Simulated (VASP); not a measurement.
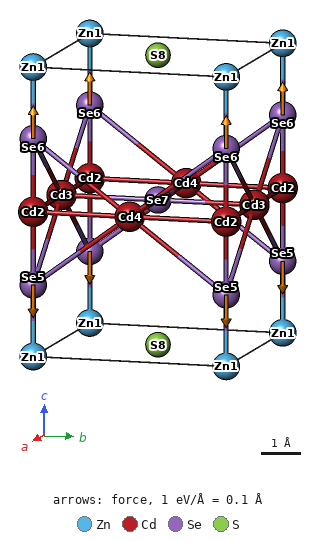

Starting geometry of a crystal of ZnCd$_{3}$Se$_{3}$S (a generated structure, set up in P4/mmm) with the computed forces as orange arrows. The picture is a ball-and-stick view of the cell of the calculation, seen slightly off an axis.

The run lets cell and atoms move.

Level of theory: Kohn-Sham DFT of a periodic cell, PBE, VASP PAW PBE potentials, recommended in VASP 6.6.1.

Input file:
```
SYSTEM = ZnCd3Se3S
PREC = Normal
ENCUT = 520
EDIFF = 1E-4
ISMEAR = 0
SIGMA = 0.15
LREAL = .False.
LASPH = .True.
NELM = 60
ALGO = Fast
ISIF = 3
LWAVE = .False.
LCHARG = .False.
GGA = PE
IBRION = 2
NSW = 24
EDIFFG = -0.08
```

Command:
```bash
cat potpaw_PBE.64/Zn/POTCAR potpaw_PBE.64/Cd/POTCAR potpaw_PBE.64/Se/POTCAR potpaw_PBE.64/S/POTCAR > POTCAR
mpirun -np 1 vasp_std > vasp.out
```

Question: What follows when this structure is relaxed?

Answer: It isn't relaxed: the largest force vector, on Se atoms, is 8.79 eV/Å. The atoms end up moving mostly along the starting forces (cosine between the two patterns 1.00). The largest moves relative to the cell, 0.070 Å, are those of Se5 and Se6. Se5 goes along −c. S and Zn and Cd stay in place. The volume changes by +50.0 %, with a = b 5.156 → 5.581 Å (+8.2 %), c 7.540 → 9.653 Å (+28.0 %). Among the contacts that change: Cd2–Se5 1.904 → 2.508 Å, Cd3–Se5 3.205 → 3.752 Å, Zn1–Se5 1.866 → 2.319 Å, Cd2–Cd3 2.578 → 2.791 Å. The space group stays P4/mmm (No. 123). After 15 geometry steps the energy has fallen by 12.064 eV per cell of the calculation. The largest force component goes from 8.8 to 0.068 eV/Å. The pressure goes from 40.02 to −0.18 GPa. The volume changes by over a tenth within one run on a fixed set of plane waves, so the end point should be relaxed again from the new cell.

Limits of the set-up: without a dispersion correction the spacing of layers or molecules that only dispersion holds together is unreliable.

Cost: the PBE cell relaxation behind this (8 atoms in its input) took 4.2 min of wall time on one MPI rank of Intel Xeon Platinum 8559C (Emerald Rapids). The host was shared with other jobs.
